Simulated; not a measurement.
```yaml
crystal:
  lattice:
    - [2.79910, 0.00000, 0.00000]
    - [-1.39955, 2.42409, 0.00000]
    - [0.00000, 0.00000, 13.02443]
  atoms:
    - { symbol: Si, position: [0.00000, 0.00000, 0.90608] }
    - { symbol: Si, position: [0.00000, 0.00000, 0.09392] }
    - { symbol: Ge, position: [0.00000, 0.00000, 0.29099] }
    - { symbol: Ge, position: [0.00000, 0.00000, 0.50000] }
    - { symbol: Ge, position: [0.00000, 0.00000, 0.70901] }
```

Space group P6/mmm; a structure generated by program, which may or may not match a known phase.

The calculation used an electronic-structure code, DFT PBE, scalar-relativistic, plane waves, PAW.

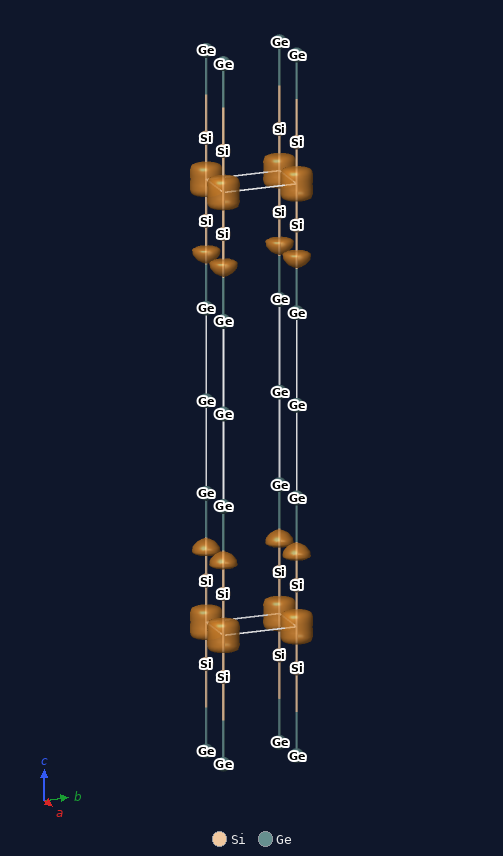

Si2Ge3. Isosurface of the electron localisation function at 0.8 (orange), seen slightly off an axis. Only the valence region is drawn (cores and ρ < 0.01 e/Å³ removed). Sticks mark near contacts.

> Describe the localisation domains.

The ELF exceeds this value in one region between bonded Si–Si atoms and two lobes of the valence shell of Si pointing towards Ge (polar bonds), counted in one cell of 5 atoms. Regions shared between cells count once.

Values along some short contacts:
Si–Si (2.45 Å): the ELF peaks at about 0.90 between the atoms. Si–Ge (2.57 Å): the ELF peaks at about 0.90 in the valence shell of Si, 0.9 Å from its nucleus, and is about 0.80 at the midpoint.

Timing: the PBE cell relaxation behind this (5 atoms in its input) took 2.6 min on one thread of Arm Neoverse V1, with a peak memory of 0.55 GiB. Launch command: `dft run input.yaml --threads 1 --pin off --max-ram 2560MiB --backend cpu --events-out ev --progress --plain --runs-dir out`. The host was shared with other jobs. The program was a development build.
